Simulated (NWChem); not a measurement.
Single-point calculation, with input and output: CH4Se

System: CH4Se, SMILES C[SeH].
Method: PBE/cc-pVDZ, RKS (NWChem 7.3.0).

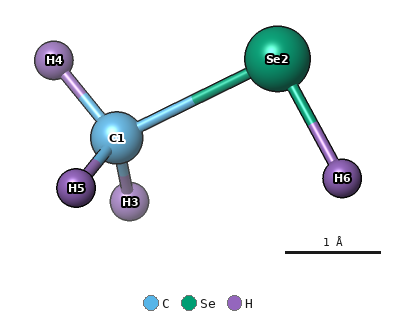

*The structure (ball-and-stick view, seen at a tilt; atoms are numbered from 1 in the order of the input).*

Bond lengths as drawn: C–H 1.09 Å, C–Se 1.95 Å and H–Se 1.47 Å.

## Input
```
start work
title "CH4Se"
memory total 2200 mb

geometry noautosym nocenter noautoz
  C       -0.134400      -0.353520      -0.393800
  Se       0.854300       0.256780       1.170700
  H       -1.197900      -0.413220      -0.174800
  H        0.243900      -1.350020      -0.617200
  H        0.051300       0.300380      -1.242700
  H        0.182800       1.559580       1.257800
end

basis spherical bse
  * library cc-pVDZ
end

dft
  xc xpbe96 cpbe96
  grid fine
  convergence energy 1e-08
  maxiter 100
  mulliken
  print low
end

task dft energy
```

Launch command:
```bash
nwchem work.nw > work.out
```

## Log
```
Northwest Computational Chemistry Package (NWChem) 7.3.0
             --------------------------------------------------------

           Job information
           ---------------

    nwchem branch   = 7.3.0
    use scalapack   = T
    input           = work.nw
    prefix          = work.
    data base       = ./work.db
    status          = startup
    nproc           =        1

           Memory information
           ------------------

    heap     =     72089598 doubles =      550.0 Mbytes
    stack    =     72089595 doubles =      550.0 Mbytes
    global   =    144179200 doubles =     1100.0 Mbytes (distinct from heap & stack)
    total    =    288358393 doubles =     2200.0 Mbytes
    verify   = yes
    hardfail = no

           Directory information
           ---------------------

  0 permanent = .
  0 scratch   = .

                                NWChem Input Module
                                -------------------

                                       CH4Se
                                       -----

 Scaling coordinates for geometry "geometry" by  1.889725989
 (inverse scale =  0.529177249)

                             Geometry "geometry" -> ""
                             -------------------------

 Output coordinates in angstroms (scale by  1.889725989 to convert to a.u.)

  No.       Tag          Charge          X              Y              Z
 ---- ---------------- ---------- -------------- -------------- --------------
    1 C                    6.0000    -0.13440000    -0.35352000    -0.39380000
    2 Se                  34.0000     0.85430000     0.25678000     1.17070000
    3 H                    1.0000    -1.19790000    -0.41322000    -0.17480000
    4 H                    1.0000     0.24390000    -1.35002000    -0.61720000
    5 H                    1.0000     0.05130000     0.30038000    -1.24270000
    6 H                    1.0000     0.18280000     1.55958000     1.25780000

      Atomic Mass
      -----------

      C                 12.000000
      Se                78.918300
      H                  1.007825

 Effective nuclear repulsion energy (a.u.)     100.4727518789

            Nuclear Dipole moment (a.u.)
            ----------------------------
        X                 Y               Z
 ---------------- ---------------- ----------------
    52.0050702331    12.6727292465    69.2851026179

            XYZ format geometry
            -------------------
     6
 geometry
 C                    -0.13440000    -0.35352000    -0.39380000
 Se                    0.85430000     0.25678000     1.17070000
 H                    -1.19790000    -0.41322000    -0.17480000
 H                     0.24390000    -1.35002000    -0.61720000
 H                     0.05130000     0.30038000    -1.24270000
 H                     0.18280000     1.55958000     1.25780000

 ==============================================================================
                                internuclear distances
 ------------------------------------------------------------------------------
       center one      |      center two      | atomic units |  angstroms
 ------------------------------------------------------------------------------
    2 Se               |   1 C                |     3.68262  |     1.94876
    3 H                |   1 C                |     2.05499  |     1.08745
    4 H                |   1 C                |     2.05801  |     1.08905
    5 H                |   1 C                |     2.05512  |     1.08752
    6 H                |   2 Se               |     2.77461  |     1.46826
 ------------------------------------------------------------------------------
                         number of included internuclear distances:          5
 ==============================================================================

 ==============================================================================
                                 internuclear angles
 ------------------------------------------------------------------------------
        center 1       |       center 2       |       center 3       |  degrees
 ------------------------------------------------------------------------------
    2 Se               |   1 C                |   3 H                |   110.59
    2 Se               |   1 C                |   4 H                |   105.96
    2 Se               |   1 C                |   5 H                |   110.59
    3 H                |   1 C                |   4 H                |   109.32
    3 H                |   1 C                |   5 H                |   110.93
    4 H                |   1 C                |   5 H                |   109.31
    1 C                |   2 Se               |   6 H                |    95.36
 ------------------------------------------------------------------------------
                            number of included internuclear angles:          7
 ==============================================================================

 Summary of "ao basis" -> "" (spherical)
 ------------------------------------------------------------------------------
       Tag                 Description            Shells   Functions and Types
 ---------------- ------------------------------  ------  ---------------------
 *                          cc-pVDZ                   on all atoms

  pbe96 is a nonlocal functional; adding pw91lda local functional.

                                 NWChem DFT Module
                                 -----------------

                                       CH4Se

                      Basis "ao basis" -> "ao basis" (spherical)
                      -----
  [basis functions not shown]

 Summary of "ao basis" -> "ao basis" (spherical)
 ------------------------------------------------------------------------------
       Tag                 Description            Shells   Functions and Types
 ---------------- ------------------------------  ------  ---------------------
 C                          cc-pVDZ                  6       14   3s2p1d
 Se                         cc-pVDZ                 11       27   5s4p2d
 H                          cc-pVDZ                  3        5   2s1p

  Caching 1-el integrals
   Time after variat. SCF:      2.5

     ---------------------------------------------
      Total Density - Mulliken Population Analysis
     ---------------------------------------------

    Atom       Charge   Shell Charges
 -----------   ------   -------------------------------------------------------
    1 C    6     6.28   2.00  0.71  0.51  1.94  1.09  0.03
    2 Se  34    34.21   2.00  2.00  2.01  1.00  0.83  6.00  6.00  2.15  2.17  9.97  0.09
    3 H    1     0.89   0.68  0.18  0.03
    4 H    1     0.89   0.67  0.18  0.03
    5 H    1     0.89   0.68  0.18  0.03
    6 H    1     0.84   0.58  0.24  0.02
   Time prior to 1st pass:      2.5

           Memory utilization after 1st SCF pass:
           Heap Space remaining (MW):       36.59            36588150
          Stack Space remaining (MW):       72.09            72089084

   convergence    iter        energy       DeltaE   RMS-Dens  Diis-err    time
 ---------------- ----- ----------------- --------- --------- ---------  ------
 d= 0,ls=0.0,diis     1  -2441.5789181104 -2.54D+03  8.60D-03  2.72D-01     5.6
 d= 0,ls=0.0,diis     2  -2441.5893474253 -1.04D-02  5.86D-03  9.94D-02     8.7
 d= 0,ls=0.0,diis     3  -2441.5956131138 -6.27D-03  2.70D-03  5.67D-02    11.7
 d= 0,ls=0.0,diis     4  -2441.6037812905 -8.17D-03  6.06D-04  1.72D-03    14.8
 d= 0,ls=0.0,diis     5  -2441.6040591141 -2.78D-04  1.53D-04  9.02D-05    17.8
  Resetting Diis
 d= 0,ls=0.0,diis     6  -2441.6040755800 -1.65D-05  2.78D-05  5.67D-06    20.9
 d= 0,ls=0.0,diis     7  -2441.6040764003 -8.20D-07  6.00D-06  6.15D-08    24.0
 d= 0,ls=0.0,diis     8  -2441.6040764021 -1.77D-09  2.95D-06  4.91D-08    27.2

         Total DFT energy =    -2441.604076402119
      One electron energy =    -3596.587736662637
           Coulomb energy =     1148.103031601418
    Exchange-Corr. energy =      -93.592123219759
 Nuclear repulsion energy =      100.472751878858

 Numeric. integr. density =       44.000000355217

     Total iterative time =     24.7s

     ---------------------------------------------
      Total Density - Mulliken Population Analysis
     ---------------------------------------------

    Atom       Charge   Shell Charges
 -----------   ------   -------------------------------------------------------
    1 C    6     6.20   2.02  0.66  0.49  2.08  0.92  0.03
    2 Se  34    34.07   2.00  2.00  2.02  1.07  0.78  6.00  6.01  2.18  1.93  9.93  0.14
    3 H    1     0.93   0.74  0.16  0.03
    4 H    1     0.93   0.73  0.16  0.03
    5 H    1     0.93   0.74  0.16  0.03
    6 H    1     0.95   0.70  0.22  0.03

     -------------------------------------------
      Total Density - Lowdin Population Analysis
     -------------------------------------------

    Atom       Charge   Shell Charges
 -----------   ------   -------------------------------------------------------
    1 C    6     6.19   1.88  0.57  0.41  1.86  1.34  0.12
    2 Se  34    33.88   2.00  1.99  1.79  1.06  0.80  6.00  5.92  2.16  2.08  9.77  0.33
    3 H    1     0.97   0.62  0.26  0.09
    4 H    1     0.96   0.62  0.26  0.08
    5 H    1     0.97   0.62  0.26  0.09
    6 H    1     1.02   0.60  0.35  0.07

 Task  times  cpu:       27.1s     wall:       27.1s
 Total times  cpu:       27.2s     wall:       27.2s
```

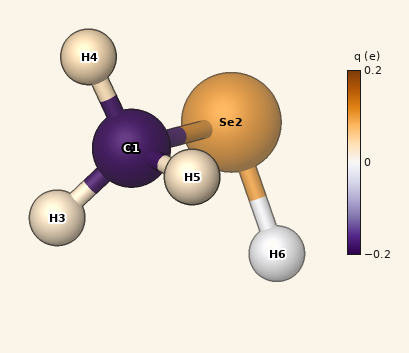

*Löwdin charges, as the colour of each atom (ball-and-stick view, seen at a tilt; atoms are numbered from 1 in the order of the input).*

By element: C −0.19, Se +0.12 and H −0.02 to +0.04 e.

## Summary

| quantity | value |
| --- | --- |
| outcome | converged |
| total energy | −2441.604076 hartree |
| hardware | 1 thread of Intel Xeon (Emerald Rapids), 16 GiB of memory available, shared host |
| wall time | 28 s |
| peak memory | 0.12 GiB |
